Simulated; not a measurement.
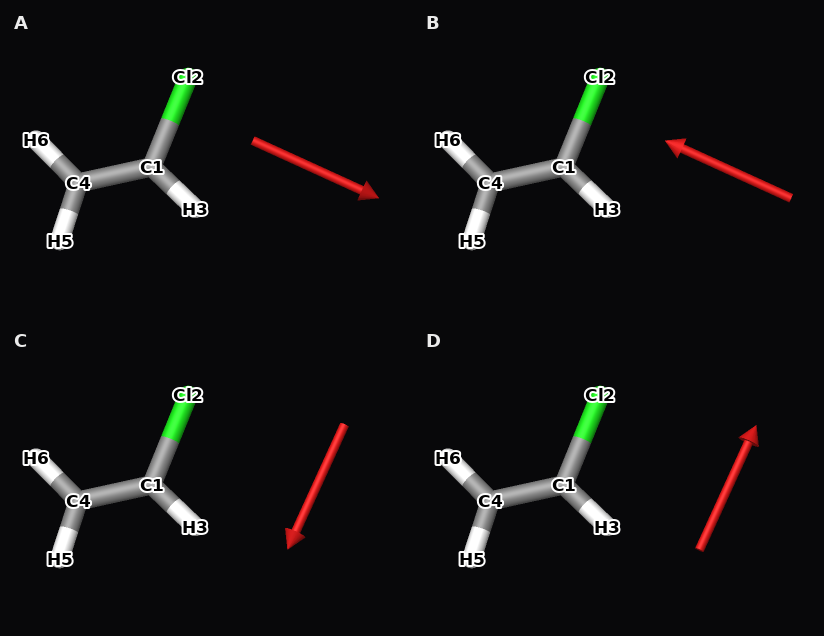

The same molecule four times, each with an arrow. The geometry was computed by an optimisation with PBE0-D4/def2-TZVP. Properties computed with RKS PBE0-D4/def2-TZVP.

### Which arrow points along the dipole moment, from the negative to the positive end?

C. The dipole moment is 1.39 D; it points from the side of Cl2 to the side of H5 (the outermost atoms at the two ends).

The PBE0-D4/def2-TZVP relaxation behind this (6 atoms in its input) took 11 s (wall time) on 2 threads of Arm Neoverse V2. The host was shared with other jobs. The program was a development build.
